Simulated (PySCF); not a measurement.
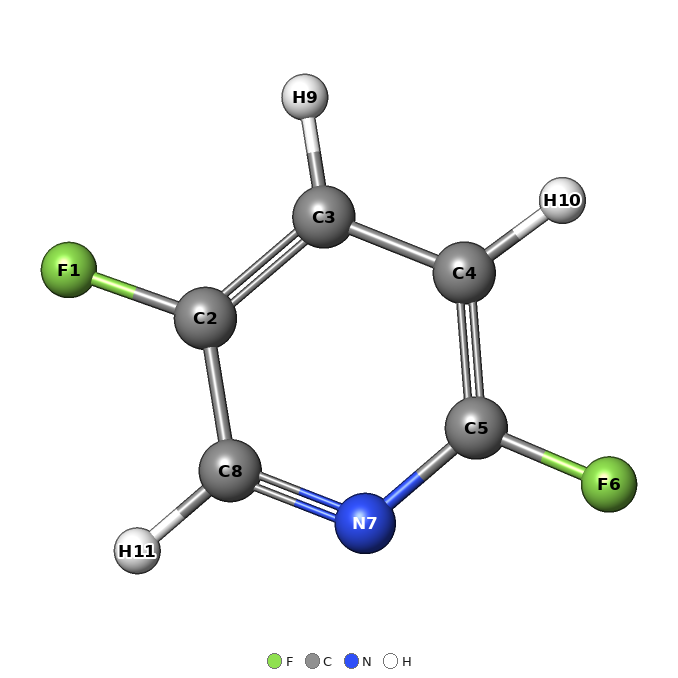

Computed geometry: PBE0-D3(BJ)/def2-SVP optimisation. No frequency run is at hand to confirm it as a minimum.

List the bonds and their lengths.

| bond | length (Å) | order |
| --- | --- | --- |
| F1–C2 | 1.328 | single |
| C2–C3 | 1.392 | aromatic |
| C2–C8 | 1.390 | aromatic |
| C3–C4 | 1.388 | aromatic |
| C3–H9 | 1.092 | single |
| C4–C5 | 1.396 | aromatic |
| C4–H10 | 1.091 | single |
| C5–F6 | 1.325 | single |
| C5–N7 | 1.307 | aromatic |
| N7–C8 | 1.331 | aromatic |
| C8–H11 | 1.095 | single |

Timing: the PBE0-D3(BJ)/def2-SVP geometry optimisation behind this (11 atoms in its input) took 41 s of wall time on one thread (processor not recorded).
